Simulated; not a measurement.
Si$_{4}$N: single-point calculation

The run: single-point calculation of Si$_{4}$N (slab, 10 atoms in the cell). Method and program: DFT PBE+D3(BJ), scalar-relativistic, plane waves, PAW, PAW set soft_1, no spin polarisation.

Figures and captions count atoms from 1; the log counts them from 0 in places.

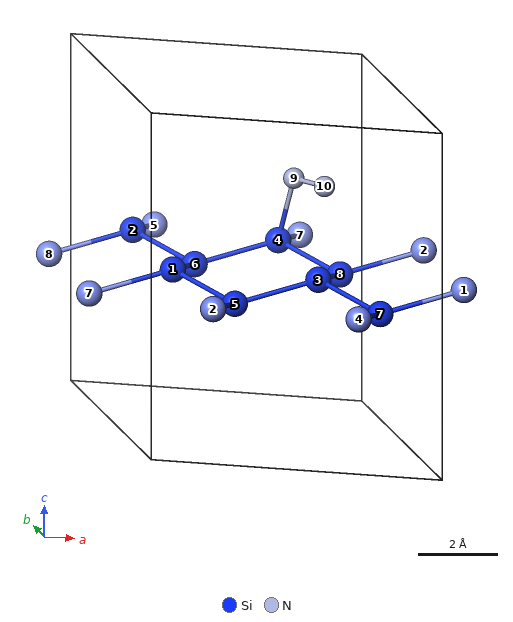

Figure 1. The input geometry (ball-and-stick view of the cell of the calculation, with the vacuum cut short, seen slightly off an axis; neighbours outside the cell are drawn fainter; atoms are numbered from 1 in the order of the input). An atom can appear more than once, as a periodic image.

Input file
```yaml
crystal:
  lattice:
    - [7.6950509495, 0.0, 0.0]
    - [-3.8475254748, 6.6641096057, 0.0]
    - [0.0, 0.0, 18.4707979143]
  atoms:
    - { symbol: Si, position: [0.1666666667, 0.3333333333, 0.2420468209] }
    - { symbol: Si, position: [0.1666666667, 0.8333333333, 0.2420468209] }
    - { symbol: Si, position: [0.6666666667, 0.3333333333, 0.2420468209] }
    - { symbol: Si, position: [0.6666666667, 0.8333333333, 0.2420468209] }
    - { symbol: Si, position: [0.3333333333, 0.1666666667, 0.2165580512] }
    - { symbol: Si, position: [0.3333333333, 0.6666666667, 0.2165580512] }
    - { symbol: Si, position: [0.8333333333, 0.1666666667, 0.2165580512] }
    - { symbol: Si, position: [0.8333333333, 0.6666666667, 0.2165580512] }
    - { symbol: "N", position: [0.7087341721, 0.7912658279, 0.3373323634] }
    - { symbol: "N", position: [0.7912658279, 0.7087341721, 0.3373323634] }
basis:
  ecutwfc: 420
kpoints:
  mp_grid: { grid: [6, 6, 1] }
hamiltonian:
  xc: pbe
  pseudopotentials: { kind: paw, paw: { folder: soft_1 } }
  dispersion: d3bj
scf:
  occupations: { method: gaussian, width: 0.1 }
output:
  forces: true
  eigenvalues: true
  write_density: true
  write_potential: true
  elf: true
  volumetric_format: npy
efield:
  axis: 3
  dipole_correction: true
  ramp_width: 0.04
```

Run on 1 thread of Arm Neoverse V1, 24 GiB of memory available, shared host.

Launch command:
```bash
dft run input.yaml --threads 1 --pin off --max-ram 3072MiB --backend cpu --events-out ev --progress --plain --runs-dir out
```

Log
```
Engine: dft, aarch64-unknown-linux-gnu
Pseudopotentials: kind: paw
Pseudopotential: Si, paw, valence charge 4, recommended cutoff 420 eV (normal), [file]
Pseudopotential: N, paw, valence charge 5, recommended cutoff 420 eV (normal), [file]
Functional definition: PBE
  parameter kappa = 0.804
  parameter beta = 0.06672455060314922
  exchange = pbe_x(kappa = kappa, mu = beta*pi^2/3)
  correlation = pbe_c(beta = beta)
Crystal: 10 atoms, lattice volume = 947.195 Å³
Basis set: ecut = 420 eV, 18439 PW (Γ), exchange–correlation on 108×108×250 points (8 copies of the dense FFT grid, shifted against one another)
Bands: 31, of which v1, the nominal top of the filled ones, is band 21 counted from 1 (20 counted from 0)
Symmetry: 2 space group operations
Space group: Cm (ITA 8), of the structure as read, at distance tolerance 9.8e-5 Å
k-points: 13 of 36 (time reversal used)
Non-local potential: Si, projectors of the file, l = 0: 2, l = 1: 2, l = 2: 1
Non-local potential: N, projectors of the file, l = 0: 2, l = 1: 2, l = 2: 1
PAW form: soft (Blöchl's): semilocal exchange-correlation on the pseudo side does not see the compensation charge
PAW one-centre angular grid: Si, 110 points (default); XC on 64 Gauss nodes
PAW one-centre angular grid: N, 110 points (default); XC on 64 Gauss nodes
Initial density: superposition of atomic densities (neutral atoms: chi_scale 0, normalization atom)
Initial wavefunctions: pseudopotential atomic-orbital guess
Functional: x = pbe(κ = 0.804, μ = 0.2195149727645171), c = pbe(β = 0.06672455060314922)
SCF iter   1: F=—  HF=-5850.950015 eV  |F-HF|=—  |Δ(HF+E_count)|=         —  Δρ=3.17e-2  dr2=1.02e1  ethr=3.10e-3  p=-0.000 e·Å  D=-5.98e-8 V/Å  ΔV_dip=0.00 eV  dr2_dipole=1.93e-1  V_vac-E_F(+/−)=6.19/6.19 eV  ⟨swp⟩=15.5  Hψ=3228  notcnv=0
efield: sawtooth ramp at fractional position 0.7569 (placed from the atoms, in the widest stretch of the axis that holds none; the zero of the levels goes with the place), width 0.0400; the density the first Hamiltonian is built on has a dipole p = -0.000 e·Å; the dipole correction subtracts the counter field D = -5.98e-8 V/Å, which shifts the + side's vacuum level by +0.00 eV against the − side's; the planar-averaged density in the ramp window peaks in size at 2.8e-7 e/Å³
preconditioner: auto → LDOS  [insulator: Δε(μ)=0.208 eV  Ē_g=8.022 eV  σ=0.100 eV  W_gap=0.86  n_scr=50 (ndim 8)  ℏωp=7.6 eV  f_vac=0.672  D(μ)=2.08/eV (n_scr^D=2)  ε∞_Penn≈1.9  β→1.0]
SCF iter   2: F=—  HF=-5848.782122 eV  |F-HF|=—  |Δ(HF+E_count)|=    2.17e0  Δρ=1.23e-2  dr2=2.07e0  ethr=3.10e-3  p=-0.033 e·Å  D=-6.22e-3 V/Å  ΔV_dip=0.11 eV  dr2_dipole=1.28e-1  V_vac-E_F(+/−)=4.33/4.21 eV  ⟨swp⟩=4.8  Hψ=1253  notcnv=0  defer=38
SCF iter   3: F=—  HF=-5848.602266 eV  |F-HF|=—  |Δ(HF+E_count)|=   1.80e-1  Δρ=2.93e-3  dr2=3.57e-1  ethr=3.10e-3  p=0.121 e·Å  D=2.31e-2 V/Å  ΔV_dip=-0.43 eV  dr2_dipole=3.07e-2  V_vac-E_F(+/−)=4.44/4.86 eV  ⟨swp⟩=3.6  Hψ=923  notcnv=0  defer=30
SCF iter   4: F=—  HF=-5848.532691 eV  |F-HF|=—  |Δ(HF+E_count)|=   6.96e-2  Δρ=1.19e-3  dr2=2.36e-2  ethr=8.49e-4  p=0.041 e·Å  D=7.80e-3 V/Å  ΔV_dip=-0.14 eV  dr2_dipole=1.82e-3  V_vac-E_F(+/−)=4.55/4.69 eV  ⟨swp⟩=3.0  Hψ=680  notcnv=0  defer=30
SCF iter   5: F=—  HF=-5848.531066 eV  |F-HF|=—  |Δ(HF+E_count)|=   1.62e-3  Δρ=4.60e-4  dr2=2.82e-3  ethr=5.62e-5  p=0.046 e·Å  D=8.75e-3 V/Å  ΔV_dip=-0.16 eV  dr2_dipole=1.38e-4  V_vac-E_F(+/−)=4.52/4.69 eV  ⟨swp⟩=2.5  Hψ=586  notcnv=0  defer=30
SCF iter   6: F=—  HF=-5848.531281 eV  |F-HF|=—  |Δ(HF+E_count)|=   2.16e-4  Δρ=1.89e-4  dr2=5.57e-4  ethr=6.71e-6  p=0.046 e·Å  D=8.75e-3 V/Å  ΔV_dip=-0.16 eV  dr2_dipole=1.03e-5  V_vac-E_F(+/−)=4.51/4.68 eV  ⟨swp⟩=2.1  Hψ=558  notcnv=0  defer=30
SCF iter   7: F=—  HF=-5848.531449 eV  |F-HF|=—  |Δ(HF+E_count)|=   1.68e-4  Δρ=9.01e-5  dr2=8.93e-5  ethr=1.33e-6  p=0.045 e·Å  D=8.65e-3 V/Å  ΔV_dip=-0.16 eV  dr2_dipole=3.61e-8  V_vac-E_F(+/−)=4.51/4.67 eV  ⟨swp⟩=2.5  Hψ=564  notcnv=0  defer=30
SCF iter   8: F=—  HF=-5848.531360 eV  |F-HF|=—  |Δ(HF+E_count)|=   8.92e-5  Δρ=5.12e-5  dr2=2.46e-5  ethr=2.13e-7  p=0.044 e·Å  D=8.49e-3 V/Å  ΔV_dip=-0.16 eV  dr2_dipole=6.04e-9  V_vac-E_F(+/−)=4.51/4.67 eV  ⟨swp⟩=2.6  Hψ=594  notcnv=0  defer=30
SCF iter   9: F=—  HF=-5848.531389 eV  |F-HF|=—  |Δ(HF+E_count)|=   2.88e-5  Δρ=2.15e-5  dr2=5.20e-6  ethr=5.87e-8  p=0.044 e·Å  D=8.43e-3 V/Å  ΔV_dip=-0.16 eV  dr2_dipole=2.94e-9  V_vac-E_F(+/−)=4.51/4.67 eV  ⟨swp⟩=2.3  Hψ=609  notcnv=0  defer=30
SCF iter  10: F=—  HF=-5848.531400 eV  |F-HF|=—  |Δ(HF+E_count)|=   1.17e-5  Δρ=8.77e-6  dr2=7.86e-7  ethr=1.24e-8  p=0.044 e·Å  D=8.43e-3 V/Å  ΔV_dip=-0.16 eV  dr2_dipole=2.15e-11  V_vac-E_F(+/−)=4.51/4.67 eV  ⟨swp⟩=2.5  Hψ=599  notcnv=0  defer=30
SCF iter  11: F=—  HF=-5848.531404 eV  |F-HF|=—  |Δ(HF+E_count)|=   3.59e-6  Δρ=3.77e-6  dr2=2.14e-7  ethr=1.87e-9  p=0.044 e·Å  D=8.44e-3 V/Å  ΔV_dip=-0.16 eV  dr2_dipole=4.13e-9  V_vac-E_F(+/−)=4.51/4.67 eV  ⟨swp⟩=2.7  Hψ=618  notcnv=0  defer=30
SCF iter  12: F=-5848.531405 eV  HF=-5848.531405 eV  |F-HF|=1.42e-7  |Δ(HF+E_count)|=   5.86e-7  Δρ=1.31e-6  dr2=2.95e-8  ethr=2.38e-10  p=0.044 e·Å  D=8.44e-3 V/Å  ΔV_dip=-0.16 eV  dr2_dipole=1.48e-9  V_vac-E_F(+/−)=4.51/4.67 eV  ⟨swp⟩=24.8  Hψ=4025  notcnv=0
SCF 1 converged in 12 iterations: F = -5848.531405 eV  dr2 = 2.95e-8
  greatest PAW one-centre occupation: 0.860 electrons in one spin orbital (limit 2), on the N atom at site 9 (counted from 0), in its partial waves of l = 0
```

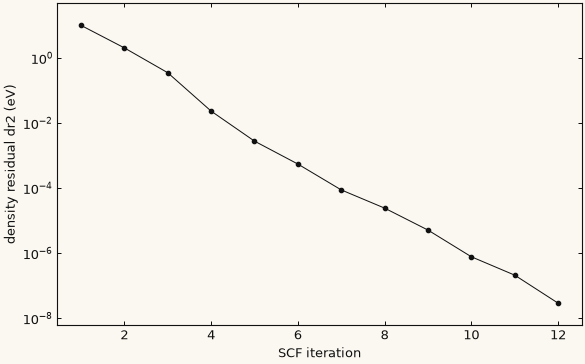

Figure 2. Convergence of the self-consistent field: density residual dr2 against the SCF iteration. The residual falls at every step.

```
WARN: The output density's exchange-correlation potential varies sharply where the density is thin. Do not read a vacuum level from v_tot or v_xc, or from such a field of the output density. On a cell that repeats whose density bears no net charge and no dipole along the vacuum's axis use v_es (v_loc + v_h of the components); under efield.dipole_correction with no amplitude use v_es + v_field, which holds any external_charges[].barrier, or the levels of the report's work_function block, which leave it out; under a non-zero efield.amplitude the vacuum is tilted and has no level; on a cell that repeats and bears such a dipole with no correction it is tilted too, and efield.dipole_correction with no amplitude gives each side of its ramp a level where efield: is served; in a cell that repeats whose density bears a net charge (total_charge, or a fill off its count) it is curved and has none; of a slab under crystal.periodic whose density bears no net charge use v_es, which has a level on each side, short of where the two are joined; of another it falls or rises all the way out and has none; of a slab beside external_charges read slab_vacuum_level instead, which it has where they leave it neutral. The grid or the basis barely resolves most such structure, and the values can differ between equally converged runs; as a rule a tighter scf.convergence.dr2_threshold does not remove it. Where the density itself ripples (under the LDA too) a higher basis.ecutwfc lessens it. The files hold the spikes' plane waves up to the density's cutoff. Files: v_tot_of_output_density and the like, and their columns of v_z.tsv (output.write_potential); v_xc_of_output_density and the like, and their columns of v_comp_z.tsv (output.write_potential_components). Measured: with its Gaussian average of σ = 0.25 Å subtracted twice, the exchange-correlation potential is over 0.1 eV at 55 of the grid points where the equally averaged density (valence and model cores) is under 1e-3 e/Å³, and 0.166 eV at the most among them, at an averaged density of 9.2e-4 e/Å³. The input density's (outcome.potential() and, of a run that writes arrays, v_tot and v_xc) is over 0.1 eV, so measured, at 91 points of its own thin density, 0.165 eV at the most. See output.write_potential in the manual, Limitations
SCF converged after 12 iterations
Free energy (F): -5848.531405 eV
Harris-Foulkes:  -5848.531405 eV  (|F-HF|=1.42e-7)
Internal energy: -5848.512227 eV  (E = F + TS)
E sigma→0 (E₀):  -5848.521816 eV
Entropy (-TS):   -0.019178 eV (-1.918 meV/atom)
Fermi energy:    -2.486409 eV
Dipole field:    D = 0.008467 V/Å  (p = 0.044321 e·Å, saw-weighted, corrected)
Work function:   Φ+ = 4.5133 eV   Φ− = 4.6697 eV
Levels:          The Fermi level and band energies are counted from a zero that moves with the ramp; work functions are not
--- Per-component energies (eV) ---
  E_band       = -378.945672
  E_kinetic    = 573.848006
  E_local      = -7538.520318  (includes V_loc(G=0)·N_el)
  E_nonlocal   = 259.187064
  E_hartree    = 3450.309316
  E_xc         = -561.911237
  E_vxc        = -520.228053  (∫ρ·V_xc dr)
  E_paw        = -4349.029469  (= ΣΔE_a)
  E_vpaw       = -53.999559  (= ΣTr[D̂ρ^β])
  E_aug_tail   = 0.002018  (compensation charges beyond the density's cutoff)
  E_efield     = 0.000188  (sawtooth field / dipole correction)
  E_vefield    = 0.144367  (∫n·V_field dr)
  E_ewald      = 2319.256543
  E_disp       = -1.654338  (pairwise vdW)
  E_smearing   = -0.019178  (= −TS)
  E_closure    = -0.000000  (closes the sum)
  Σ components = -5848.531405   (vs F -5848.531405, Δ=0.00e0)
--- Forces (eV/Å), atoms counted from 1 ---
  atom   1  Si     0.02801307    -0.01617336     0.05454115
  atom   2  Si     0.22865346     0.15126419    -0.20167145
  atom   3  Si    -0.01667190    -0.27365180    -0.20167145
  atom   4  Si    -1.26897881     0.73264526    -1.35143333
  atom   5  Si    -0.00004711     0.00002720    -0.07151690
  atom   6  Si    -0.39206417    -0.18940226    -0.31709919
  atom   7  Si    -0.03200492     0.43423867    -0.31709919
  atom   8  Si     1.21583941    -0.70196521    -1.03258259
  atom   9  N     -6.70355261     3.87029790     1.82242412
  atom  10  N      6.94080081    -4.00727322     1.61595351
  max |Σ_I F_I| component: 1.55e-4 eV/Å
--- Band table (eV; the first three rows and the last of 13) ---
  k-point 0: bands = ["-27.1000", "-14.5487", "-13.5406", "-12.4380", "-11.3665", "-11.0822", "-10.7970", "-10.4733", "-9.5158", "-9.4375", "-9.1411", "-9.0241", "-5.2482", "-5.2243", "-5.1281", "-5.0977", "-3.8885", "-3.7434", "-3.5786", "-3.4928", "-2.7264", "-2.5738", "-1.7989", "-1.7307", "-1.4594", "-1.4054", "-0.8738", "-0.8238", "-0.5889", "0.3526", "0.4676"]
  k-point 1: bands = ["-27.1000", "-14.5284", "-13.5126", "-12.5016", "-11.5881", "-11.1300", "-10.7754", "-10.4405", "-9.3681", "-9.1618", "-9.1061", "-8.8505", "-5.5473", "-5.4936", "-5.2097", "-5.0861", "-4.4117", "-3.9295", "-3.7546", "-3.5056", "-2.7663", "-2.4513", "-1.6738", "-1.4686", "-1.1046", "-0.9317", "-0.7381", "-0.6082", "-0.4047", "0.4036", "0.6634"]
  k-point 2: bands = ["-27.1000", "-14.4868", "-13.4297", "-12.6740", "-11.8874", "-11.2078", "-10.6829", "-10.4704", "-9.1535", "-9.0582", "-8.7730", "-8.0575", "-6.1677", "-6.1064", "-5.7267", "-4.9620", "-4.8756", "-4.2645", "-4.0777", "-3.5521", "-2.8273", "-2.2984", "-1.4162", "-1.0986", "-0.7990", "-0.7068", "-0.2324", "0.0801", "0.3853", "0.6618", "1.2807"]
  k-point 12: bands = ["-27.0999", "-14.4701", "-13.4469", "-12.4872", "-12.0873", "-11.6631", "-10.4245", "-10.1491", "-9.1292", "-9.0789", "-8.8931", "-6.9334", "-6.7851", "-6.3891", "-6.3821", "-4.7701", "-4.6792", "-4.5776", "-4.4505", "-3.5543", "-2.4923", "-2.0926", "-1.9543", "-0.9159", "-0.6972", "-0.5931", "-0.1361", "0.2224", "1.2608", "1.7791", "1.8099"]
```

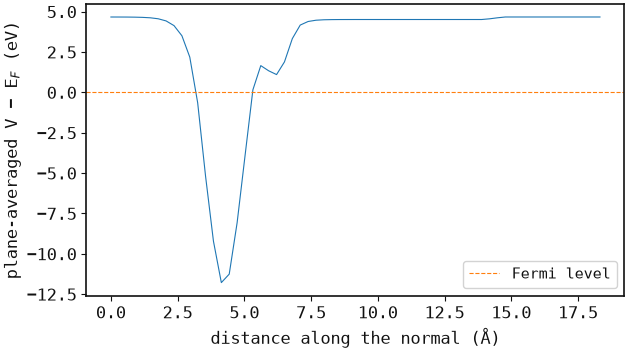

Figure 3. Plane average of the electrostatic potential energy of an electron across the cell, from the Fermi level. The vacuum level lies 4.51 eV above the Fermi level on the upper side and 4.67 eV on the lower.

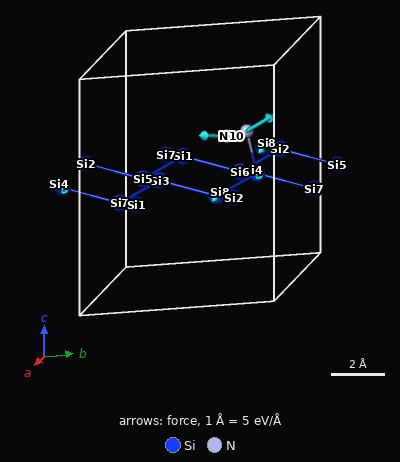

Figure 4. Forces on the atoms as teal arrows (ball-and-stick view of the cell of the calculation, with the vacuum cut short, seen slightly off an axis; neighbours outside the cell are drawn fainter; atoms are numbered from 1 in the order of the input); the smallest are left out. The largest act on N10 (8.18 eV/Å); N9 (7.95 eV/Å). The geometry is not a stationary point of this energy.

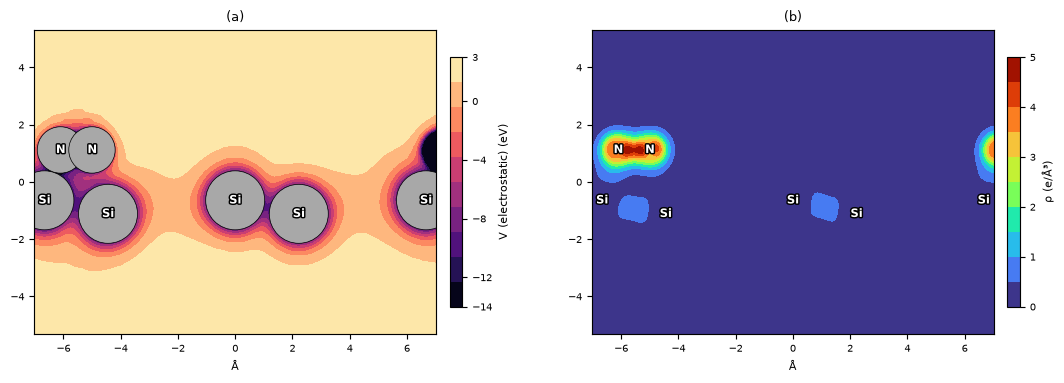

Figure 5. (a) electrostatic potential (local pseudopotential plus Hartree) felt by an electron; (b) valence electron density on the (110) plane of the calculation cell, a cut from vacuum to vacuum. Grey discs, where drawn, cover atomic cores. The section cuts through Si and N sites. N–N (1.10 Å): the density is about 4.5 e/Å³ at the midpoint. Si–N (1.85 Å): ρ is about 0.82 e/Å³ halfway. Si–Si (2.27 Å): ρ is about 0.62 e/Å³ halfway, a local maximum along the line. The density dies away to nearly zero in the vacuum. The fields are those of the smooth PAW valence density.

Key numbers

```csv
quantity,value
outcome,converged
electrons treated,42
free energy,−5848.5314 eV
"work function, top face",4.51 eV
"work function, bottom face",4.67 eV
Fermi energy,−2.486 eV
gap on the k-point mesh,none (metallic)
work function (upper face),4.51 eV
largest force (length of the vector),8.176 eV/Å
wall time,59 s
peak memory,0.85 GiB
```

The program warns: the exchange-correlation potential is rough where the density is thin.
